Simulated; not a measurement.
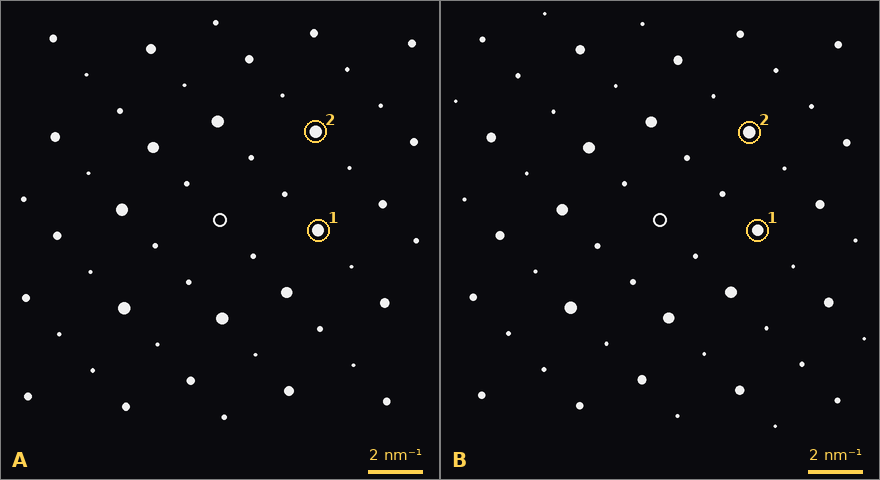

Kinematic electron diffraction patterns (300 kV, B = 0.5 Å², same scale) along [001] of the run's own cell, for the start and the end of one relaxation of YSi with DFT PBE, scalar-relativistic, plane waves, PAW. k mesh 10×10×8. The start is a generated model structure, and the relaxation ends in the nearest stationary point of its symmetry, not necessarily the ground state. Spot 1 is -2 1 0 and spot 2 is -1 -1 0 in both.

Start structure:

```yaml
crystal:
  lattice:
    - [2.05327, -5.42584, 0.00000]
    - [2.05327, 5.42584, 0.00000]
    - [0.00000, 0.00000, 4.04642]
  atoms:
    - { symbol: Y, position: [0.85475, 0.14525, 0.25000] }
    - { symbol: Y, position: [0.14525, 0.85475, 0.75000] }
    - { symbol: Si, position: [0.56400, 0.43600, 0.25000] }
    - { symbol: Si, position: [0.43600, 0.56400, 0.75000] }
```

Which pattern belongs to the start structure, and which to the relaxed one?

Answer. A is the start: its cell gives d(1) = 2.714 Å, d(2) = 2.053 Å and an angle of 48.6°. B is the relaxed structure, with d(1) = 2.721 Å (+0.2 %), d(2) = 2.141 Å (+4.3 %) and 50.5°.

What did the relaxation do to the structure and the energy?

Answer. The volume changed by -3.8 % to 21.69 Å³ an atom; with the mean shift removed, the atoms moved by up to 0.13 Å relative to the cell (Si most); the space group stayed Cmcm (No. 63); the free energy fell by 71 meV an atom. Relaxed cell: a = 5.703 Å, b = 5.703 Å, c = 3.833 Å, α = 90.00°, β = 90.00°, γ = 135.90°.

The PBE cell relaxation behind this (4 atoms in its input) took 60 s of wall time on 2 threads of Arm Neoverse V2, with a peak memory of 0.53 GiB. The command was `dft run input.yaml --threads 2 --pin off --max-ram 2662MiB --backend cpu --events-out ev --progress --plain --runs-dir out`. The host was shared, and the program was a development build.
